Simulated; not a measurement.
**SiH2 (charge −1): single-point calculation**

System: SiH2, charge −1, multiplicity 2.
Method: PBE/cc-pVDZ, UKS.

The geometry is that of the parent species in another charge or spin state. The geometry comes from this level: PBE0-D4/def2-TZVP.

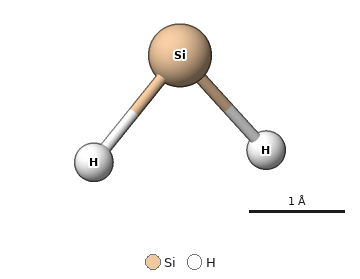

The structure as given in the input (ball-and-stick view, seen at a tilt). Bond lengths as drawn: H–Si 1.53 Å.

**Input**
```yaml
crystal:
  periodic: [false, false, false]
  atoms:
    - {symbol: Si, position_ang: [-0.491200, 0.468600, -0.213600]}
    - {symbol: H, position_ang: [0.840300, 0.578600, 0.522500]}
    - {symbol: H, position_ang: [-0.349100, -1.047200, -0.308900]}
basis:
  gaussian:
    orbitals: cc-pVDZ
total_charge: -1
magnetization:
  spin_polarized: true
  initial_magnetization: 1
hamiltonian:
  xc: {name: PBE}
accuracy: high
```

Hardware: 1 thread of Arm Neoverse V1, 24 GiB of memory available, shared host.

Command:
```bash
dft run molecule.yaml --threads 1 --pin off --max-ram 2610MiB --events-out events.jsonl --progress --plain --runs-dir runs
```

**Log**
```
Functional definition: PBE
  name "PBE"
  parameter kappa = 0.804
  parameter beta = 0.06672455060314922
  exchange = pbe_x(kappa = kappa, mu = beta*pi^2/3)
  correlation = pbe_c(beta = beta)
554 factors; integrals over basis functions are off by at most 3.2e-9 eV
mean field evaluation 1: about -7904.1086 eV, gradient 5.3e0 eV
mean field evaluation 2: about -7904.2131 eV, gradient 3.6e0 eV
mean field evaluation 4: about -7904.3225 eV, gradient 8.0e-2 eV
mean field evaluation 8: about -7904.3176 eV, gradient 1.1e-3 eV
mean field evaluation 16: about -7904.3176 eV, gradient 3.1e-6 eV
mean field -7904.31756751 eV, -290.4783128672 hartree, gradient 1.2e-8 eV, S^2 0.754520; 0 other end points of the search recorded, 0 dependent functions left out
reference -7904.31756988 eV, -290.4783129543 hartree; 9, 8 occupied and 19, 20 virtual orbitals, 554 factors
Total energy: -7904.31756988 eV, -290.4783129543 hartree
```

**Results in brief**

```tsv
quantity	value
outcome	converged
total energy	−290.478313 hartree
basis functions	28
⟨S²⟩	0.755
SCF solution under orbital rotations	stable
wall time	1.4 s
peak memory	0.099 GiB
```
